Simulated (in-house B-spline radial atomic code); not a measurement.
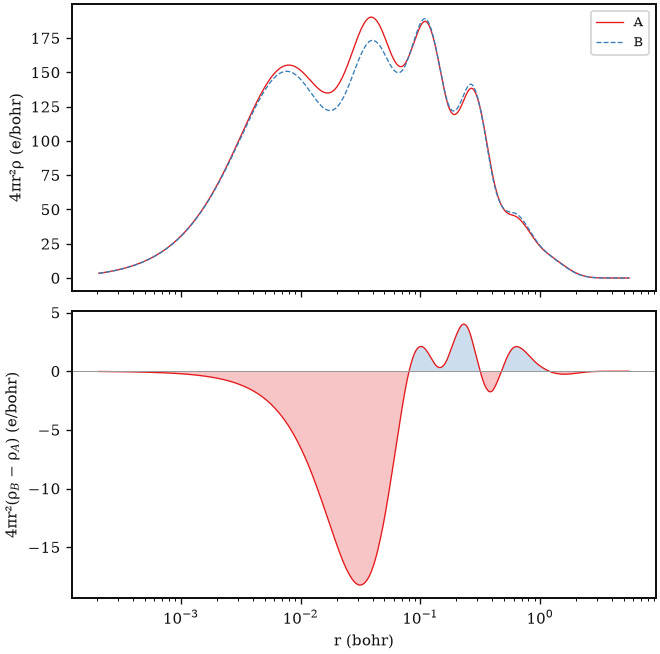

The berkelium ion Bk⁵⁺ was computed in two configurations: [He] 2s2 2p5 3s2 3p6 3d10 4s2 4p6 4d10 4f14 5s2 5p6 5d10 5f7 6s2 6p6 (2p1/2: 1, 2p3/2: 4, 5f5/2: 3, 5f7/2: 4); [Xe] 4f14 5d9 5f7 6s2 6p6 (5d3/2: 4, 5d5/2: 5, 5f5/2: 3, 5f7/2: 4). The calculation used an in-house B-spline radial code at this level: Dirac-Hartree-Fock, average of configuration, Fermi nucleus, basis-set limit.

The plot shows both radial densities and the radial density of run B less that of run A; on the logarithmic r axis, areas aren't charges.

**Which run is A and which is B? Where does the charge move?**

A is [Xe] 4f14 5d9 5f7 6s2 6p6 (5d3/2: 4, 5d5/2: 5, 5f5/2: 3, 5f7/2: 4); B is [He] 2s2 2p5 3s2 3p6 3d10 4s2 4p6 4d10 4f14 5s2 5p6 5d10 5f7 6s2 6p6 (2p1/2: 1, 2p3/2: 4, 5f5/2: 3, 5f7/2: 4). B holds 1.2 electrons more than A where the difference is positive (most at r = 0.23 bohr) and 1.2 electrons fewer where it is negative (most at r = 0.031 bohr), with no net change. The energy of B less that of A is 24.38 keV.

Of two timed runs behind this, the shorter took 1.8 s of wall time and the longer 2 s, on one thread (processor not recorded).
